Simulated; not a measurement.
Below: the transmission against energy of linear Tc chain, N set into the chain.

Computed with an electronic-structure code: DFT PBEsol, plane waves, PAW; transmission of a junction in a chain. Settings: cutoff 500 eV, 1×1×5 k-mesh, Fermi-Dirac occupations, smearing width 0.05 eV, collinear spin, defect N set into the chain, PAW set dft+soft 2, starting moments on N and Tc, summing to -0.93 μB. The run is spin-polarised, with a total moment of -2.67 μB a cell (absolute 12.76). The program's warnings: stability check not made and xc potential rough in thin density. The program calls the step of the lead's Hamiltonian too large. The largest term of its error estimate for the conductance is 344 %.

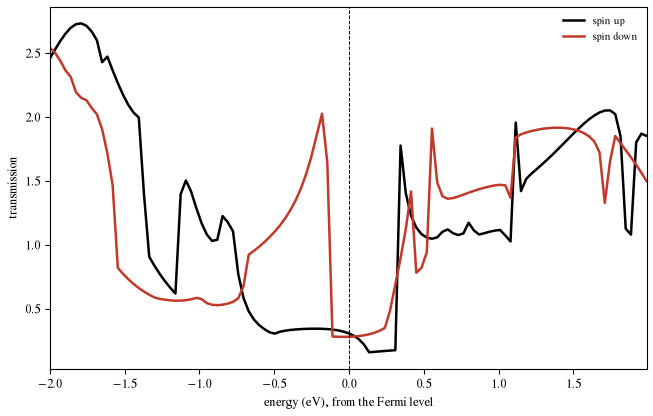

Transmission, plotted against energy.

**Question.** What does this show?

Each channel passes at most one electron wave, so a value between whole numbers means that at least one channel is partly reflected. At the Fermi level the transmission is 0.305 (spin up) and 0.280 (spin down).

Table of transmission by energy, zero at the Fermi level:

| energy (eV) | spin up | spin down |
| --- | --- | --- |
| -2.000 | 2.46 | 2.54 |
| -1.790 | 2.73 | 2.15 |
| -1.615 | 2.47 | 1.72 |
| -1.405 | 1.99 | 0.661 |
| -1.195 | 0.664 | 0.565 |
| -1.090 | 1.50 | 0.566 |
| -0.985 | 1.17 | 0.574 |
| -0.810 | 1.18 | 0.539 |
| -0.600 | 0.370 | 0.985 |
| -0.390 | 0.333 | 1.27 |
| -0.215 | 0.343 | 1.86 |
| -0.005 | 0.308 | 0.279 |
| 0.205 | 0.165 | 0.327 |
| 0.345 | 1.78 | 0.895 |
| 0.415 | 1.23 | 1.42 |
| 0.590 | 1.06 | 1.49 |
| 0.800 | 1.17 | 1.41 |
| 1.010 | 1.12 | 1.47 |
| 1.115 | 1.96 | 1.84 |
| 1.185 | 1.52 | 1.88 |
| 1.395 | 1.74 | 1.92 |
| 1.605 | 1.98 | 1.85 |
| 1.745 | 2.05 | 1.65 |
| 1.815 | 1.85 | 1.79 |

Run time: 7.9 min on 4 threads of Arm Neoverse V1, shared host (SCF, transmission and DOS, PBEsol, spin-polarised, Tc12N, 13 atoms, k-mesh 1×1×5, cutoff 500 eV).

[Hosts, paths, dates, database ids (printed as entryN), source tags and the programs' standing remarks are cut or masked in the printed files.]
